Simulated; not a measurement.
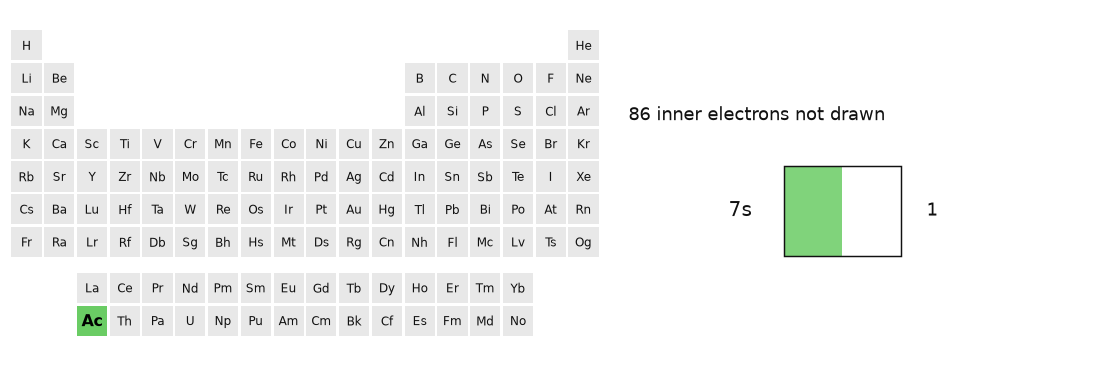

*Left, the place of actinium in the periodic table; right, the outer shells as the input fills them: a box for each of the 2l + 1 orbitals, shaded by the share of the shell that is filled, with the electron count at the right.*

Ac²⁺: atomic calculation

- system: the actinium ion Ac²⁺ in the configuration [Rn] 7s1 (high spin).
- method: scalar-relativistic Kohn-Sham, HCTH/407, spin-polarised, spherical densities, finite nucleus (the in-house radial solver)

Log:
```
1s      1   1.0000       -3931.35077484
2s      1   1.0000        -726.84027468
2p      1   3.0000        -611.11897191
3s      1   1.0000        -181.79953599
3p      1   3.0000        -149.36244248
3d      1   5.0000        -119.68266762
4s      1   1.0000         -45.62696098
4p      1   3.0000         -35.00157567
4d      1   5.0000         -23.79068810
4f      1   7.0000         -11.71412591
5s      1   1.0000         -10.23140483
5p      1   3.0000          -7.01543867
5d      1   5.0000          -3.51405672
6s      1   1.0000          -2.02378589
6p      1   3.0000          -1.25737514
7s      1   1.0000          -0.54820600
1s      2   1.0000       -3931.35032566
2s      2   1.0000        -726.84001425
2p      2   3.0000        -611.11872799
3s      2   1.0000        -181.79927602
3p      2   3.0000        -149.36218284
3d      2   5.0000        -119.68241821
4s      2   1.0000         -45.62657195
4p      2   3.0000         -35.00112998
4d      2   5.0000         -23.79018063
4f      2   7.0000         -11.71360495
5s      2   1.0000         -10.23053177
5p      2   3.0000          -7.01432001
5d      2   5.0000          -3.51218280
6s      2   1.0000          -2.02117930
6p      2   3.0000          -1.25376439
7s      2   0.0000          -0.57316281
Etot -25704.473723441224
Ekin 29799.25914773428
Encl -64648.98071119461
Eh 9603.581333405018
Exc -458.3334933859169
err 8.467930803207075e-09
it 21
```

Orbitals:

```csv
orbital,occupation,energy (eV),⟨r⟩ (bohr),outer maximum (bohr)
1s up,1,−106977.5,0.01434,0.00862
1s down,1,−106977.5,0.01434,0.00862
2s up,1,−19778.3,0.06022,0.0508
2s down,1,−19778.3,0.06022,0.0508
2p up,3,−16629.4,0.05562,0.0430
2p down,3,−16629.4,0.05562,0.0430
3s up,1,−4947.0,0.1553,0.144
3s down,1,−4947.0,0.1553,0.144
3p up,3,−4064.4,0.1587,0.145
3p down,3,−4064.4,0.1587,0.145
3d up,5,−3256.7,0.1441,0.119
3d down,5,−3256.7,0.1441,0.119
4s up,1,−1241.6,0.3377,0.320
4s down,1,−1241.6,0.3377,0.320
4p up,3,−952.441,0.3622,0.341
4p down,3,−952.429,0.3622,0.341
4d up,5,−647.378,0.3768,0.344
4d down,5,−647.364,0.3768,0.344
4f up,7,−318.758,0.3777,0.301
4f down,7,−318.743,0.3777,0.301
5s up,1,−278.411,0.7132,0.673
5s down,1,−278.387,0.7132,0.673
5p up,3,−190.900,0.8029,0.747
5p down,3,−190.869,0.8028,0.747
5d up,5,−95.622,0.9566,0.854
5d down,5,−95.571,0.9565,0.854
6s up,1,−55.070,1.587,1.46
6s down,1,−54.999,1.586,1.46
6p up,3,−34.215,1.934,1.73
6p down,3,−34.117,1.936,1.73
7s down,0,−15.597,3.477,3.68
7s up,1,−14.917,3.658,3.39
```

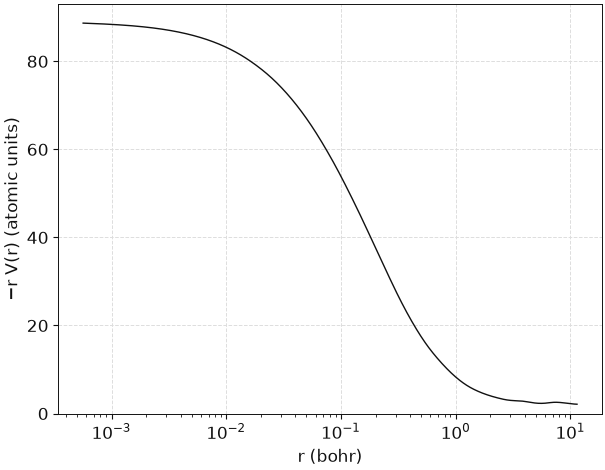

*The screened charge −r V(r) of the Kohn-Sham potential of spin up.*

Close to the nucleus it reaches 88.7, near the nuclear charge 89; inside the finite nucleus, left of the plot, it would fall to zero. It falls through 45.5, midway between the nuclear and the ionic charge, at r = 0.14 bohr, and stands at 2.12 at the end of the plot (r = 11 bohr); the net charge is +2. The exact potential would level off one unit above the net charge.

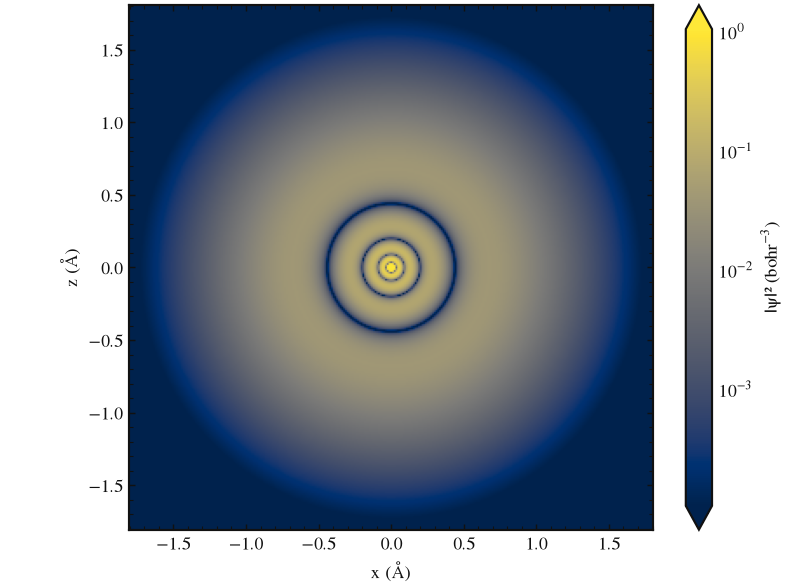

*One occupied orbital of down spin is shown. In the xz plane through the nucleus, the colour gives |ψ|² on a logarithmic scale. (1 bohr = 0.529 Å.) The radial function comes from the spherical calculation and is multiplied by a real spherical harmonic; the overall sign is chosen so that the largest lobe of P(r) is positive; at the scalar-relativistic level it is the large component.*

It is 6s of down spin. It has no angular node and 5 radial nodes, at r = 0.0163, 0.0666, 0.171, 0.379 and 0.834 bohr; only the outer 3 can be made out at this scale. The outermost maximum of P² lies at 1.46 bohr, ⟨r⟩ = 1.59 bohr, 90 % of the charge lies within 2.25 bohr, and the eigenvalue is −55.0 eV, with 1 electron in the shell for this spin.

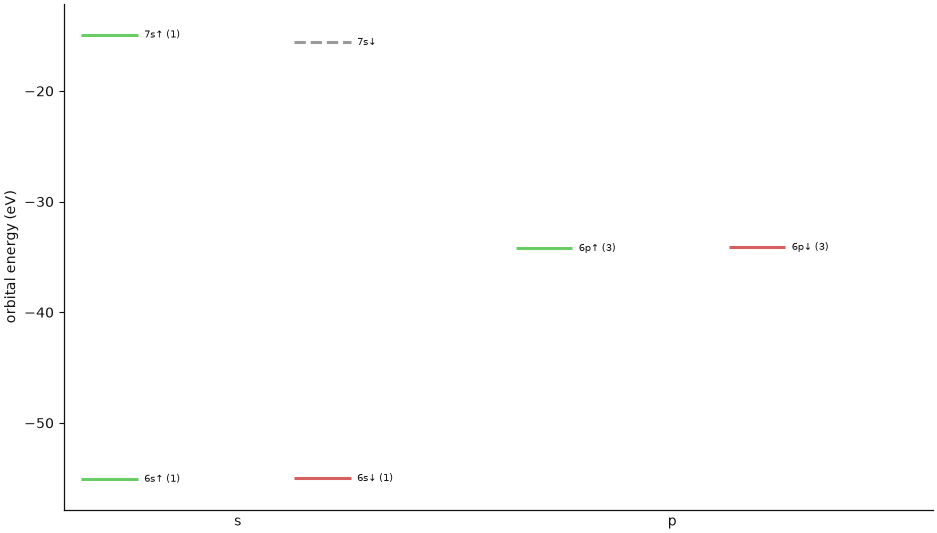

*The outer levels are drawn by angular momentum (occupations in brackets, up spins at the left of each column and down spins at the right, empty levels dashed).*

The highest occupied level is 7s up at −14.9 eV. From the top down the occupied levels run 7s up (−14.9 eV), 6p down (−34.1 eV), 6p up (−34.2 eV), 6s down (−55.0 eV), 6s up (−55.1 eV). The lowest empty level drawn is 7s down at −15.6 eV. The largest exchange splitting (down less up) among the shells drawn in both spins is that of 7s, −0.679 eV. The order isn't aufbau: the empty 7s down level lies under the highest occupied one. The semi-empirical ionisation energy (NIST) is 17.4 eV; minus the highest level, 14.9 eV, lies 14 % below it, as is usual for a semilocal functional, whose potential decays too fast.

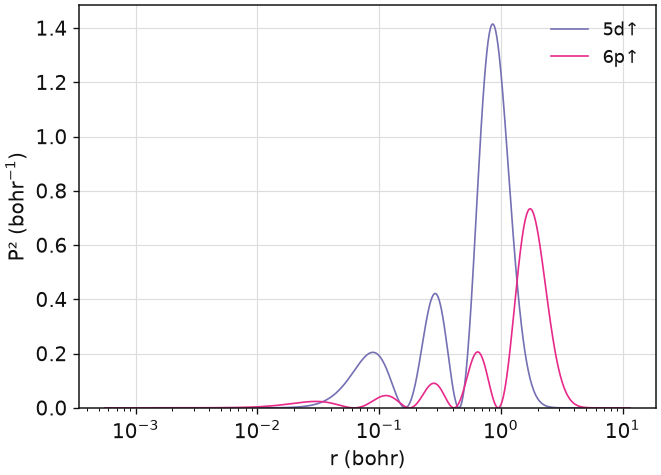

*The radial probability densities P² of 5d up and 6p up.*

5d up: outer maximum at 0.854 bohr, ⟨r⟩ = 0.957 bohr, 2 nodes, eigenvalue −95.6 eV; 6p up: outer maximum at 1.73 bohr, ⟨r⟩ = 1.93 bohr, 4 nodes, eigenvalue −34.2 eV.

Input file:
```
Z 89
configuration [Rn] 7s1
relativity scalar-relativistic
functional hcth_407
spin polarised
nucleus finite rms 5.6697 fm
c 137.035999084
```

Energies in input and log are in hartree, lengths in bohr (the nuclear radius in fm).

The run was one of a batch that the task file lists, launched with:
```bash
python <driver script> task.json out
```

Key numbers:

- outcome: converged
- total energy: −25704.4737 hartree
- kinetic energy: 29799.2591 hartree
- electron–nucleus energy: −64648.9807 hartree
- Hartree energy: 9603.5813 hartree
- exchange–correlation energy: −458.333493 hartree
- radius at density 0.001 e/bohr³: 4.52 bohr
- SCF iterations: 21
- hardware: 1 CPU thread, shared host
- wall time: 0.53 s
